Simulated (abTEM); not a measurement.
# Electron beams through Ca₃PbO along [001]

Ca₃PbO in the cubic space group Pm3̄m; a = 4.878 Å. A parallel beam of 300 keV electrons enters along [001]; the intensities behind ever thicker crystals come from a multislice simulation (abTEM) with the atoms at rest. Each diffracted beam stands for itself alone; its equivalents by symmetry are as strong.

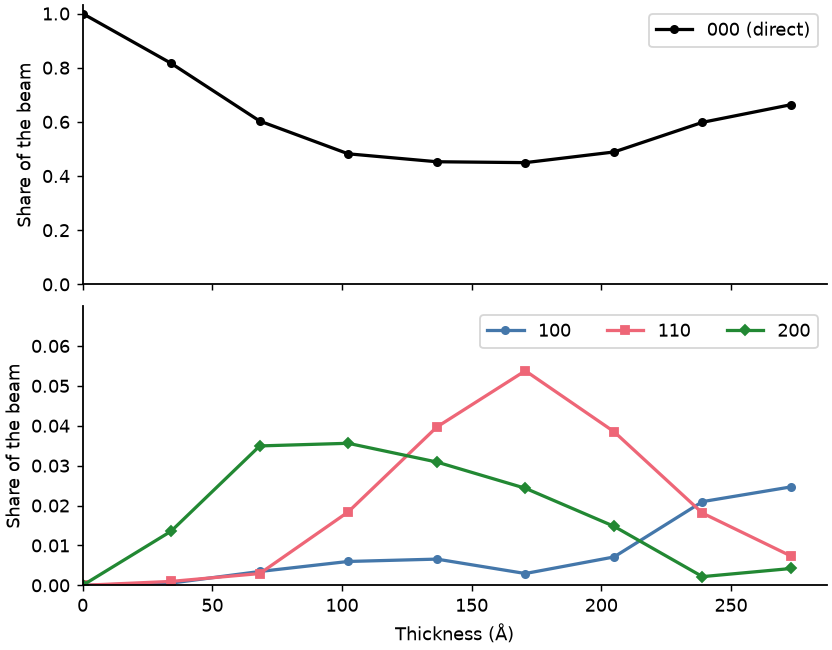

The direct beam falls to 45 % near 171 Å and is back at 66 % near 273 Å. Electrons scatter so strongly that those in the diffracted beams are scattered back again; in thick crystals intensity swings to and fro between the beams. The strongest diffracted beam, 110, reaches 5.4 % at 171 Å. The potential includes the change by bonding. With free atoms instead, the largest difference among the thicknesses shown is on 000 at 171 Å: 43.1 instead of 44.9 %. The points lie 34 Å apart, so quicker swings would not show.

Measured cost: 7.6 s on 1 thread of Arm Neoverse V2, shared host (abTEM, diffraction pattern, Ca3PbO).
